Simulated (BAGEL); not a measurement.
# BPH4 (SMILES BP) at 6 levels

Wanted: a comparison of 6 runs (HF/STO-3G, HF/3-21G, HF/def2-SVP, PBE0/6-31G, B3LYP/6-31G*, RI-MP2/6-311G**) of BPH4. 

Program for the calculation: BAGEL 1.2.2.

5 further runs of the same task are left out: 2 that didn't finish, 3 set aside as unsound or not needed.

## Step 1: The molecule

BPH4 has 6 atoms, charge 0, and is taken as a singlet. SMILES: `BP`. Geometry: relaxed at GFN2-xTB.

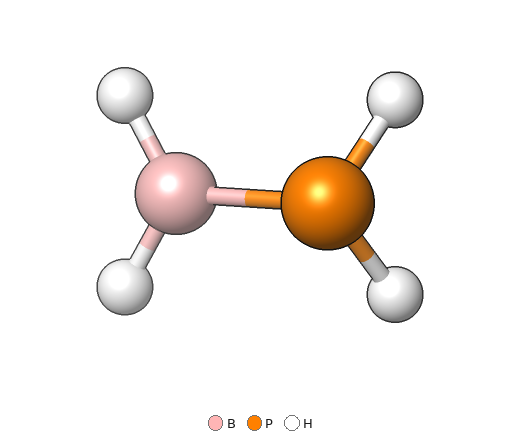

The structure, seen from a chosen angle (boron pink, phosphorus orange, hydrogen white).

## Step 2: The energy at HF/STO-3G (run 1)

Input file hf.json:

```json
{ "bagel" : [

{
  "title" : "molecule",
  "basis" : "sto-3g",
  "df_basis" : "qzvpp-jkfit",
  "angstrom" : true,
  "geometry" : [
    { "atom" : "B", "xyz" : [    0.002660,   -0.867960,    0.118880 ] },
    { "atom" : "P", "xyz" : [    0.378740,    0.928770,    0.259630 ] },
    { "atom" : "H", "xyz" : [   -0.777460,   -1.351190,    0.842930 ] },
    { "atom" : "H", "xyz" : [    0.659230,   -1.540870,   -0.575930 ] },
    { "atom" : "H", "xyz" : [    0.599110,    1.319050,   -1.043720 ] },
    { "atom" : "H", "xyz" : [   -0.862270,    1.512200,    0.398210 ] }
  ]
},
{
  "title" : "hf",
  "df" : false
},
{
  "title" : "print",
  "file" : "orbitals.molden",
  "orbitals" : true
}

]}
```

The run is started by

```
$ BAGEL_NUM_THREADS=1 BAGEL hf.json > hf.out
```

Log:

```text
* using 1 threads per process

  ===============================================================
  ===============================================================

  *** Geometry ***

  { "atom" : "B", "xyz" : [      0.005027,     -1.640207,      0.224651 ] },
  { "atom" : "P", "xyz" : [      0.715715,      1.755121,      0.490630 ] },
  { "atom" : "H", "xyz" : [     -1.469186,     -2.553379,      1.592907 ] },
  { "atom" : "H", "xyz" : [      1.245764,     -2.911822,     -1.088350 ] },
  { "atom" : "H", "xyz" : [      1.132154,      2.492643,     -1.972345 ] },
  { "atom" : "H", "xyz" : [     -1.629454,      2.857644,      0.752508 ] },

  Number of auxiliary basis functions:      275

  Since a DF basis is specified, we compute 2- and 3-index integrals:
    o Being stored without compression. Storage requirement is 0.001 GB

  Number of basis functions:       18
  Number of electrons      :       24

    * METHOD: MOLECULE                             0.04

  *** RHF ***

  === Nuclear Repulsion ===
    46.9148282350

      * DIIS with orbital gradients will be used.

  === RHF iteration (sto-3g) ===
      0       -363.51566955          0.02049931           0.01
      1       -363.58109487          0.00459710           0.01
      2       -363.58709767          0.00075919           0.01
      3       -363.58730829          0.00013679           0.01
      4       -363.58731342          0.00004706           0.01
      5       -363.58731384          0.00001498           0.01
      6       -363.58731389          0.00000366           0.01
      7       -363.58731389          0.00000090           0.01
      8       -363.58731389          0.00000027           0.01
      9       -363.58731389          0.00000004           0.01
     10       -363.58731389          0.00000001           0.01
    * SCF iteration converged.

    * Permanent dipole moment:
           (    0.171679,    -0.114722,     0.189200) a.u.

    * METHOD: HF                                   0.15

    * METHOD: PRINT                                0.00

  ===============================================================
```

It took 0.34 s on 1 thread of Arm Neoverse V2, shared host.

## Step 3: The energy at HF/3-21G (run 2)

Input file calc.json:

```json
{ "bagel": [

{
  "title": "molecule",
  "basis": "3-21g",
  "df_basis": "qzvpp-jkfit",
  "geometry": [
    { "atom": "B", "xyz": [     0.00502667,    -1.64020669,     0.22465064 ] },
    { "atom": "P", "xyz": [     0.71571487,     1.75512093,     0.49062959 ] },
    { "atom": "H", "xyz": [    -1.46918647,    -2.55337904,     1.59290684 ] },
    { "atom": "H", "xyz": [     1.24576415,    -2.91182229,    -1.08834997 ] },
    { "atom": "H", "xyz": [     1.13215382,     2.49264324,    -1.97234495 ] },
    { "atom": "H", "xyz": [    -1.62945415,     2.85764385,     0.75250784 ] }
  ]
},

{
  "title": "hf",
  "df": "false"
},

{
  "title": "print",
  "file": "orbitals.molden",
  "orbitals": "true"
}

]}
```

The run is started by

```
$ BAGEL_NUM_THREADS=1 BAGEL calc.json > calc.out
```

Log:

```text
* using 1 threads per process

  ===============================================================
  ===============================================================

  *** Geometry ***

  { "atom" : "B", "xyz" : [      0.005027,     -1.640207,      0.224651 ] },
  { "atom" : "P", "xyz" : [      0.715715,      1.755121,      0.490630 ] },
  { "atom" : "H", "xyz" : [     -1.469186,     -2.553379,      1.592907 ] },
  { "atom" : "H", "xyz" : [      1.245764,     -2.911822,     -1.088350 ] },
  { "atom" : "H", "xyz" : [      1.132154,      2.492643,     -1.972345 ] },
  { "atom" : "H", "xyz" : [     -1.629454,      2.857644,      0.752508 ] },

  Number of auxiliary basis functions:      275

  Since a DF basis is specified, we compute 2- and 3-index integrals:
    o Being stored without compression. Storage requirement is 0.002 GB

  Number of basis functions:       30
  Number of electrons      :       24

    * METHOD: MOLECULE                             0.04

  *** RHF ***

  === Nuclear Repulsion ===
    46.9148282712

      * DIIS with orbital gradients will be used.

  === RHF iteration (3-21g) ===
      0       -362.33731421          0.05096026           0.01
      1       -365.43098465          0.04748293           0.01
      2       -365.76457056          0.01655234           0.01
      3       -365.81389896          0.00311654           0.01
      4       -365.81623016          0.00056712           0.01
      5       -365.81631986          0.00015434           0.01
      6       -365.81632623          0.00005783           0.01
      7       -365.81632727          0.00001159           0.01
      8       -365.81632731          0.00000253           0.01
      9       -365.81632731          0.00000059           0.01
     10       -365.81632731          0.00000023           0.01
     11       -365.81632731          0.00000005           0.01
     12       -365.81632731          0.00000001           0.01
     13       -365.81632731          0.00000000           0.01
    * SCF iteration converged.

    * Permanent dipole moment:
           (    0.319538,     0.044948,     0.317624) a.u.

    * METHOD: HF                                   0.19

    * METHOD: PRINT                                0.00

  ===============================================================
```

Wall time 0.38 s (1 thread of Arm Neoverse V2, shared host).

Runs 3 to 5 aren't shown in full; the table further down has their settings and results.

## Step 4: Energy and forces at RI-MP2/6-311G(d,p) (density fitting with qzvpp-jkfit, cc-pv5z-ri for correlation) (run 6)

Input file calc.json:

```json
{ "bagel" : [

{
  "title" : "molecule",
  "basis" : "6-311gss.json",
  "df_basis" : "qzvpp-jkfit",
  "angstrom" : true,
  "geometry" : [
    { "atom" : "B", "xyz" : [    0.002660,   -0.867960,    0.118880 ] },
    { "atom" : "P", "xyz" : [    0.378740,    0.928770,    0.259630 ] },
    { "atom" : "H", "xyz" : [   -0.777460,   -1.351190,    0.842930 ] },
    { "atom" : "H", "xyz" : [    0.659230,   -1.540870,   -0.575930 ] },
    { "atom" : "H", "xyz" : [    0.599110,    1.319050,   -1.043720 ] },
    { "atom" : "H", "xyz" : [   -0.862270,    1.512200,    0.398210 ] }
  ]
},
{
  "title" : "force",
  "method" : [
    { "title" : "mp2", "ncore" : 6, "aux_basis" : "cc-pv5z-ri" }
  ]
}

]}
```

The basis set 6-311G** is read from a file made from the Basis Set Exchange's data (not shown).

The run is started by

```
$ BAGEL_NUM_THREADS=1 BAGEL calc.json > calc.out
```

Log:

```text
* using 1 threads per process

  ===============================================================
  ===============================================================

  *** Geometry ***

  { "atom" : "B", "xyz" : [      0.005027,     -1.640207,      0.224651 ] },
  { "atom" : "P", "xyz" : [      0.715715,      1.755121,      0.490630 ] },
  { "atom" : "H", "xyz" : [     -1.469186,     -2.553379,      1.592907 ] },
  { "atom" : "H", "xyz" : [      1.245764,     -2.911822,     -1.088350 ] },
  { "atom" : "H", "xyz" : [      1.132154,      2.492643,     -1.972345 ] },
  { "atom" : "H", "xyz" : [     -1.629454,      2.857644,      0.752508 ] },

  Number of auxiliary basis functions:      275

  Since a DF basis is specified, we compute 2- and 3-index integrals:
    o Being stored without compression. Storage requirement is 0.010 GB

  Number of basis functions:       68
  Number of electrons      :       24

    * METHOD: MOLECULE                             0.06

  The gradients will be computed analytically.

  *** RHF ***

  === Nuclear Repulsion ===
    46.9148282350

      * DIIS with orbital gradients will be used.

  === RHF iteration (6-311gss.json) ===
      0       -367.68660941          0.01160957           0.01
      1       -367.72843117          0.00347097           0.01
      2       -367.73291859          0.00103012           0.01
      3       -367.73335766          0.00027582           0.01
      4       -367.73341975          0.00008832           0.01
      5       -367.73342600          0.00002482           0.01
      6       -367.73342644          0.00000975           0.01
      7       -367.73342650          0.00000309           0.01
      8       -367.73342651          0.00000108           0.01
      9       -367.73342651          0.00000025           0.01
     10       -367.73342651          0.00000006           0.01
     11       -367.73342651          0.00000002           0.01
     12       -367.73342651          0.00000001           0.01
    * SCF iteration converged.

    * Permanent dipole moment:
           (    0.231628,     0.015624,     0.232473) a.u.

  === DF-MP2 calculation ===

    * freezing 6 orbitals
  Number of auxiliary basis functions:      787

  Since a DF basis is specified, we compute 2- and 3-index integrals:
    o Being stored without compression. Storage requirement is 0.029 GB

  Number of basis functions:       68
  Number of electrons      :       24

      MP2 correlation energy:   -0.2184718699

    * Permanent dipole moment: MP2 unrelaxed
           (    0.223440,    -0.003058,     0.226678) a.u.

  === Z-vector iteration ===

      0     0.00027275936266           0.00
      1     0.00009043641420           0.00
      2     0.00002706180763           0.00
      3     0.00000703921810           0.00
      4     0.00000261207052           0.00
      5     0.00000092694892           0.00
      6     0.00000018937274           0.00
      7     0.00000003996903           0.00
      8     0.00000000752349           0.00

    * Permanent dipole moment: MP2 relaxed
           (    0.176287,    -0.141983,     0.197488) a.u.

  * Nuclear energy gradient

    o Atom   0
        x          0.0004855022
        y          0.0009550076
        z          0.0004358386
    o Atom   1
        x         -0.0062095193
        y         -0.0058071642
        z         -0.0055136787
    o Atom   2
        x          0.0074087299
        y          0.0046884424
        z         -0.0066994933
    o Atom   3
        x         -0.0060164507
        y          0.0064223572
        z          0.0065390400
    o Atom   4
        x         -0.0065315969
        y         -0.0019879320
        z          0.0112108257
    o Atom   5
        x          0.0108633348
        y         -0.0042707110
        z         -0.0059725323

    * METHOD: FORCE                                2.26

  ===============================================================
```

It took 2.5 s on 1 thread of Arm Neoverse V2, shared host.

## Step 5: All runs side by side

```
run                                                                           level  integral approximation      task  energy (Eh)  dipole moment (D)  HOMO energy (eV)  LUMO energy (eV)  wall time
  1                                                                       HF/STO-3G                    none    energy  -363.587314               0.71             -7.50              6.63     0.34 s
  2                                                                        HF/3-21G                    none    energy  -365.816327               1.15            -10.02              2.00     0.38 s
  3                                                                     HF/def2-SVP                    none    energy  -367.595201               0.86             -9.93              1.89      1.2 s
  4                                   PBE0/6-31G (density fitting with qzvpp-jkfit)             qzvpp-jkfit  gradient  -368.339996               1.19                 –                 –      2.2 s
  5            B3LYP/6-31G* (density fitting with qzvpp-jkfit, spherical functions)             qzvpp-jkfit    energy  -368.576436               0.85             -7.23             -1.61      1.6 s
  6  RI-MP2/6-311G** (density fitting with qzvpp-jkfit, cc-pv5z-ri for correlation)             qzvpp-jkfit  gradient  -367.951898               0.76                 –                 –      2.5 s
```

## Step 6: Results

| quantity | value |
| --- | --- |
| run 6: total energy | -367.95190 Eh |
| run 6: dipole moment (of the density that the program reports) | 0.76 D |
| run 6: correlation energy (6 core orbitals frozen) | -218.5 mEh |
| run 6: largest force on an atom | 0.675 eV/Å |

**Reading.** The dipole moment (its size) runs from 0.71 D (HF/STO-3G) to 1.19 D (PBE0/6-31G). The two ends differ in method and basis. Over runs 1, 2, 3, 5 the HOMO–LUMO gap runs from 5.61 eV (B3LYP/6-31G*) to 14.13 eV (HF/STO-3G). Totals of different functionals can't be ranked against each other. In run 1 the basis is minimal, so the values are rough. All runs together took 8.2 s, the longest 2.5 s.
